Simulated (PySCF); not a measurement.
Geometry relaxation of C$_{3}$H$_{12}$Si$_{2}$

C$_{3}$H$_{12}$Si$_{2}$, SMILES C[Si](C)(C)[SiH3], computed with PBE0-D3(BJ)/def2-SVP geometry optimisation, gas phase (PySCF 2.14.0).

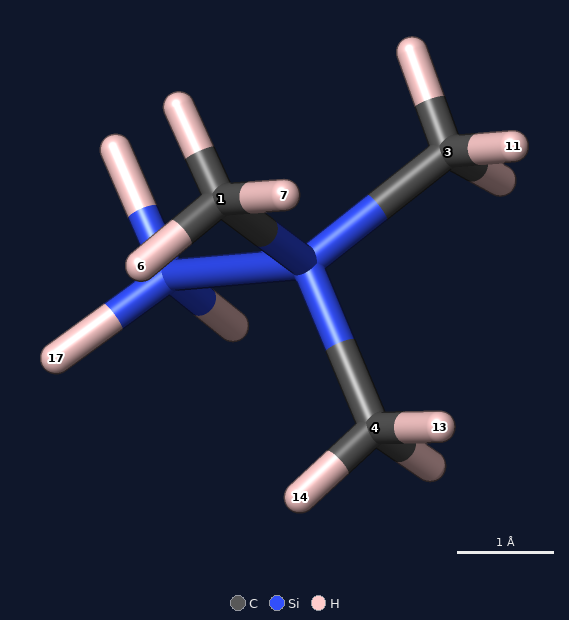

The input geometry (stick view, seen at a tilt; atoms are numbered from 1 in the order of the input). Bond lengths as drawn: C–H 1.07 to 1.14 Å, C–Si 1.90 to 1.91 Å, H–Si 1.46 to 1.49 Å and Si–Si 2.33 Å.

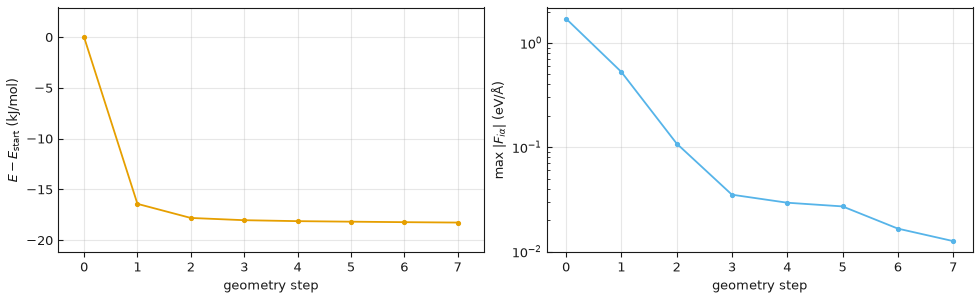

Progress of the relaxation, step by step (steps are counted from 0).

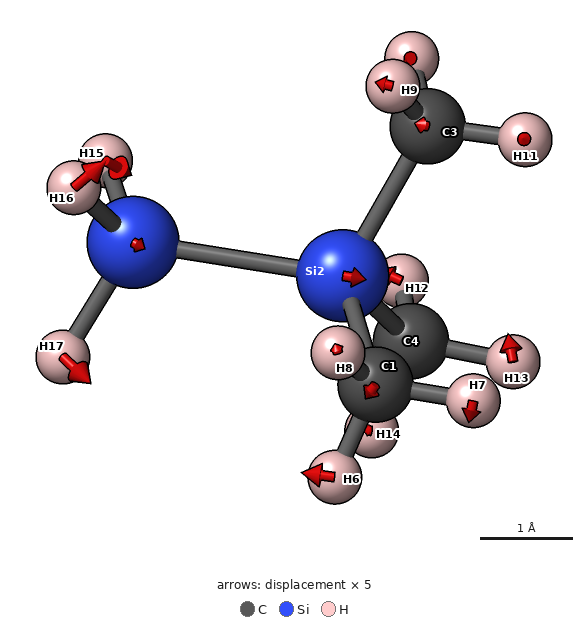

The starting structure with the displacements as red arrows, magnified 5 times (ball-and-stick view, seen at a tilt). The two geometries are laid on each other by the best rigid fit. The largest move after the best rigid fit is that of H17, 0.10 Å. Largest moves by element: H 0.10 Å, Si 0.05 Å, C 0.04 Å. Among the contacts that change: Si5–H15 1.458 → 1.499 Å, C4–H13 1.139 → 1.102 Å, C1–H8 1.066 → 1.101 Å, Si5–H16 1.474 → 1.499 Å. Among the angles that change: H13–C4–H14 103.2° → 108.0°, H16–Si5–H17 104.6° → 107.6°, C1–Si2–C3 106.8° → 109.7°. Over 7 geometry steps the energy falls by 18.3 kJ/mol. Largest force component: 1.7 eV/Å at the start, 0.013 eV/Å at the end. (Atoms are counted from 1 in the order of the input.)

These pictures come from the run below.

**The input**
```
{"job": {"xc": "PBE0", "basis": "def2-SVP", "d3": "d3bj", "grid": 2, "kind": "geom", "shake": 0.01}, "charge": 0, "multiplicity": 1}
C     -1.064665     0.142270     1.614895
Si    -0.076917    -0.039719    -0.000803
C      0.138331    -1.912866    -0.306828
C     -1.100184     0.651159    -1.438551
Si     1.978058     1.047173     0.111686
H     -1.302957     1.218396     1.810433
H     -2.026793    -0.357103     1.556524
H     -0.529642    -0.219977     2.462383
H      0.703722    -2.369869     0.536663
H      0.714284    -2.098923    -1.201254
H     -0.802585    -2.429518    -0.379340
H     -0.629969     0.510627    -2.383859
H     -2.128786     0.166729    -1.505048
H     -1.332863     1.716081    -1.309380
H      2.744433     0.939807    -1.123629
H      2.851029     0.534563     1.183180
H      1.855990     2.500969     0.393017
```

The first line tells a small driver script what to run in PySCF; the rest is the geometry in Å.

Run as:
```bash
OMP_NUM_THREADS=1 python <driver script> task.json out
```

**What the program printed**
```
step   0  E = -699.89188425  max force = 0.033269
step   1  E = -699.89813665  max force = 0.010265
step   2  E = -699.89866544  max force = 0.002112
step   3  E = -699.89874972  max force = 0.000682
step   4  E = -699.89878544  max force = 0.000572
step   5  E = -699.89880553  max force = 0.000527
step   6  E = -699.89882360  max force = 0.000322
step   7  E = -699.89883843  max force = 0.000245
optimisation converged
```

**Trajectory as extended XYZ (Å, eV, eV/Å), 8 frames, from step=0 to step=7**
```
17
Properties=species:S:1:pos:R:3:forces:R:3 step=0 energy=-19045.02824
C    -1.0647    0.1423    1.6149   -0.1675   1.6203  -0.9808
Si   -0.0769   -0.0397   -0.0008   -0.9573  -0.7735  -0.0402
C     0.1383   -1.9129   -0.3068    1.0066   0.6908   1.0872
C    -1.1002    0.6512   -1.4385   -1.7108  -0.1590   1.1244
Si    1.9781    1.0472    0.1117   -0.1517   0.2441   0.3887
H    -1.3030    1.2184    1.8104    0.2087  -0.4635  -0.0919
H    -2.0268   -0.3571    1.5565   -0.4035  -0.4372  -0.1320
H    -0.5296   -0.2200    2.4624    0.6499  -0.5172   1.0062
H     0.7037   -2.3699    0.5367   -0.1919   0.1422  -0.2522
H     0.7143   -2.0989   -1.2012    0.3384  -0.1530  -0.6815
H    -0.8026   -2.4295   -0.3793   -0.8631  -0.2877  -0.0966
H    -0.6300    0.5106   -2.3839    0.6575  -0.1243  -1.1560
H    -2.1288    0.1667   -1.5050    1.0605   0.1816   0.1870
H    -1.3329    1.7161   -1.3094    0.2095   0.2243  -0.0079
H     2.7444    0.9398   -1.1236    0.3191  -0.1383  -0.7391
H     2.8510    0.5346    1.1832    0.1931  -0.3020   0.3701
H     1.8560    2.5010    0.3930   -0.1976   0.2525   0.0145
17
Properties=species:S:1:pos:R:3:forces:R:3 step=1 energy=-19045.19837
C    -1.0651    0.4045    1.5552   -0.0603  -0.5278   0.0254
Si   -0.1373   -0.0860   -0.0159    0.2020   0.2682   0.1112
C     0.2037   -1.9410   -0.0645   -0.3236   0.0000  -0.2601
C    -1.1392    0.4823   -1.5099    0.4334   0.1696  -0.1137
Si    1.9419    1.0187    0.0191   -0.0837  -0.0042  -0.0233
H    -1.2102    1.4844    1.6426    0.0148   0.2606  -0.0567
H    -2.0621   -0.0710    1.5526    0.0304   0.0373   0.0504
H    -0.5329    0.0560    2.4559   -0.0185   0.0281  -0.0319
H     0.7701   -2.2846    0.8081    0.0828   0.0092   0.1585
H     0.7771   -2.2081   -0.9681   -0.0330   0.0175   0.0395
H    -0.7506   -2.4974   -0.0957    0.0908  -0.0144   0.0099
H    -0.6049    0.3124   -2.4603   -0.0174  -0.0197   0.0821
H    -2.0886   -0.0480   -1.5608   -0.4185  -0.2456  -0.0159
H    -1.3624    1.5592   -1.4441    0.0318  -0.0108   0.0380
H     2.6755    0.8623   -1.2781    0.0297   0.0025  -0.0046
H     2.8133    0.4659    1.1081    0.0016   0.0264  -0.0078
H     1.7598    2.4860    0.2698    0.0375   0.0031  -0.0009
17
Properties=species:S:1:pos:R:3:forces:R:3 step=2 energy=-19045.21276
C    -1.0658    0.3879    1.5611   -0.0589  -0.1086   0.0140
Si   -0.1341   -0.0777   -0.0124    0.0884   0.1029   0.0683
C     0.1860   -1.9338   -0.0694   -0.0829  -0.0351  -0.0562
C    -1.1301    0.4777   -1.5126   -0.0734  -0.0369  -0.0433
Si    1.9438    1.0294    0.0170   -0.0347  -0.0018  -0.0183
H    -1.2061    1.4771    1.6423    0.0152  -0.0115  -0.0151
H    -2.0633   -0.0839    1.5652    0.0109   0.0195   0.0090
H    -0.5307    0.0422    2.4596    0.0100   0.0265  -0.0061
H     0.7543   -2.2726    0.8105    0.0050   0.0145  -0.0008
H     0.7588   -2.2025   -0.9709    0.0098  -0.0124   0.0102
H    -0.7649   -2.4921   -0.0982    0.0180   0.0043   0.0143
H    -0.5887    0.2995   -2.4550   -0.0005  -0.0194   0.0165
H    -2.0931   -0.0625   -1.5648    0.0882   0.0493   0.0129
H    -1.3499    1.5550   -1.4498   -0.0097   0.0022  -0.0094
H     2.6820    0.8700   -1.2784    0.0009  -0.0054   0.0030
H     2.8179    0.4833    1.1061    0.0039   0.0109   0.0052
H     1.7722    2.4985    0.2640    0.0098   0.0010  -0.0042
17
Properties=species:S:1:pos:R:3:forces:R:3 step=3 energy=-19045.21505
C    -1.0672    0.3782    1.5660   -0.0276  -0.0135   0.0004
Si   -0.1318   -0.0727   -0.0089    0.0251   0.0153   0.0269
C     0.1772   -1.9315   -0.0723    0.0001  -0.0112  -0.0178
C    -1.1241    0.4778   -1.5142   -0.0351   0.0122   0.0030
Si    1.9438    1.0360    0.0160   -0.0042  -0.0012  -0.0015
H    -1.2071    1.4680    1.6458    0.0004  -0.0191   0.0034
H    -2.0640   -0.0931    1.5725    0.0029   0.0017  -0.0035
H    -0.5284    0.0365    2.4634    0.0126   0.0128   0.0009
H     0.7455   -2.2694    0.8085   -0.0019   0.0017  -0.0127
H     0.7498   -2.2047   -0.9724    0.0083  -0.0111   0.0023
H    -0.7745   -2.4872   -0.0977   -0.0087   0.0088   0.0099
H    -0.5789    0.2909   -2.4520    0.0085  -0.0118  -0.0018
H    -2.0846   -0.0629   -1.5649    0.0303   0.0167   0.0087
H    -1.3453    1.5554   -1.4595   -0.0044  -0.0001  -0.0183
H     2.6817    0.8704   -1.2789   -0.0061  -0.0084   0.0013
H     2.8205    0.4973    1.1067    0.0019   0.0068   0.0047
H     1.7758    2.5065    0.2560   -0.0022   0.0005  -0.0059
17
Properties=species:S:1:pos:R:3:forces:R:3 step=4 energy=-19045.21603
C    -1.0690    0.3709    1.5703    0.0013   0.0198  -0.0047
Si   -0.1296   -0.0691   -0.0051   -0.0123  -0.0221  -0.0014
C     0.1723   -1.9299   -0.0750    0.0294   0.0068  -0.0039
C    -1.1184    0.4801   -1.5143   -0.0019   0.0245   0.0196
Si    1.9438    1.0407    0.0160    0.0114   0.0006   0.0106
H    -1.2128    1.4598    1.6517   -0.0080  -0.0064   0.0058
H    -2.0637   -0.1039    1.5767   -0.0002  -0.0095  -0.0039
H    -0.5262    0.0330    2.4666    0.0049   0.0004   0.0024
H     0.7405   -2.2700    0.8049   -0.0028  -0.0052  -0.0049
H     0.7435   -2.2078   -0.9746   -0.0030  -0.0021  -0.0010
H    -0.7825   -2.4798   -0.0969   -0.0119   0.0054   0.0035
H    -0.5695    0.2835   -2.4480    0.0039  -0.0065  -0.0059
H    -2.0778   -0.0605   -1.5631   -0.0041  -0.0016   0.0016
H    -1.3398    1.5581   -1.4705    0.0035  -0.0021  -0.0116
H     2.6791    0.8649   -1.2787   -0.0040  -0.0078  -0.0009
H     2.8232    0.5127    1.1100   -0.0007   0.0053   0.0015
H     1.7753    2.5130    0.2443   -0.0055   0.0006  -0.0068
17
Properties=species:S:1:pos:R:3:forces:R:3 step=5 energy=-19045.21657
C    -1.0708    0.3658    1.5734    0.0144   0.0242  -0.0033
Si   -0.1279   -0.0670   -0.0019   -0.0212  -0.0232  -0.0110
C     0.1702   -1.9284   -0.0770    0.0271   0.0095   0.0055
C    -1.1139    0.4826   -1.5134    0.0131   0.0155   0.0155
Si    1.9442    1.0438    0.0167    0.0113   0.0014   0.0113
H    -1.2214    1.4535    1.6569   -0.0094   0.0000   0.0020
H    -2.0623   -0.1154    1.5785   -0.0005  -0.0115  -0.0008
H    -0.5249    0.0309    2.4691   -0.0018  -0.0048   0.0016
H     0.7385   -2.2724    0.8013   -0.0026  -0.0054  -0.0005
H     0.7385   -2.2089   -0.9777   -0.0080   0.0035  -0.0039
H    -0.7879   -2.4728   -0.0963   -0.0058  -0.0001  -0.0011
H    -0.5631    0.2772   -2.4443   -0.0021  -0.0026  -0.0045
H    -2.0739   -0.0563   -1.5605   -0.0159  -0.0057  -0.0020
H    -1.3328    1.5613   -1.4787    0.0072  -0.0004  -0.0024
H     2.6776    0.8557   -1.2774    0.0003  -0.0053  -0.0005
H     2.8251    0.5281    1.1152   -0.0018   0.0040   0.0006
H     1.7730    2.5180    0.2302   -0.0040   0.0008  -0.0066
17
Properties=species:S:1:pos:R:3:forces:R:3 step=6 energy=-19045.21706
C    -1.0728    0.3610    1.5761    0.0166   0.0126   0.0005
Si   -0.1265   -0.0658    0.0014   -0.0153  -0.0113  -0.0111
C     0.1697   -1.9272   -0.0789    0.0092   0.0062   0.0099
C    -1.1094    0.4855   -1.5116    0.0155  -0.0012   0.0029
Si    1.9447    1.0467    0.0177    0.0033   0.0008   0.0051
H    -1.2340    1.4468    1.6615   -0.0069   0.0040  -0.0030
H    -2.0596   -0.1300    1.5797    0.0000  -0.0077   0.0024
H    -0.5243    0.0299    2.4717   -0.0054  -0.0046   0.0003
H     0.7386   -2.2763    0.7968   -0.0001  -0.0024   0.0019
H     0.7333   -2.2082   -0.9822   -0.0070   0.0061  -0.0050
H    -0.7916   -2.4666   -0.0958    0.0024  -0.0047  -0.0040
H    -0.5587    0.2705   -2.4407   -0.0063   0.0010  -0.0012
H    -2.0722   -0.0488   -1.5568   -0.0151  -0.0020  -0.0024
H    -1.3221    1.5655   -1.4851    0.0076   0.0021   0.0060
H     2.6784    0.8415   -1.2736    0.0047  -0.0020   0.0014
H     2.8255    0.5478    1.1240   -0.0024   0.0023   0.0015
H     1.7693    2.5233    0.2100   -0.0008   0.0010  -0.0052
17
Properties=species:S:1:pos:R:3:forces:R:3 step=7 energy=-19045.21747
C    -1.0747    0.3571    1.5778    0.0099  -0.0042   0.0039
Si   -0.1256   -0.0657    0.0037   -0.0035   0.0015  -0.0060
C     0.1706   -1.9267   -0.0805   -0.0100   0.0006   0.0072
C    -1.1064    0.4882   -1.5095    0.0085  -0.0126  -0.0082
Si    1.9449    1.0487    0.0188   -0.0050  -0.0006  -0.0026
H    -1.2473    1.4411    1.6631   -0.0023   0.0047  -0.0058
H    -2.0564   -0.1445    1.5809    0.0005  -0.0011   0.0037
H    -0.5240    0.0305    2.4739   -0.0045  -0.0005  -0.0007
H     0.7414   -2.2804    0.7921    0.0032   0.0014   0.0019
H     0.7293   -2.2056   -0.9874   -0.0017   0.0050  -0.0034
H    -0.7922   -2.4640   -0.0958    0.0076  -0.0060  -0.0038
H    -0.5584    0.2649   -2.4384   -0.0065   0.0028   0.0017
H    -2.0736   -0.0388   -1.5524   -0.0073   0.0035  -0.0004
H    -1.3100    1.5700   -1.4877    0.0050   0.0034   0.0092
H     2.6831    0.8249   -1.2670    0.0069   0.0003   0.0033
H     2.8224    0.5683    1.1355   -0.0027   0.0010   0.0031
H     1.7651    2.5277    0.1870    0.0019   0.0009  -0.0031
```

**Summary**

- outcome: converged
- total energy: −699.898838 hartree
- dipole moment: 1.33 D
- point group: C3
- hardware: 1 CPU thread, shared host
- wall time: 73 s
- peak memory: 0.78 GiB

Hardware: one thread of Arm Neoverse V2. The machine was shared with other jobs.
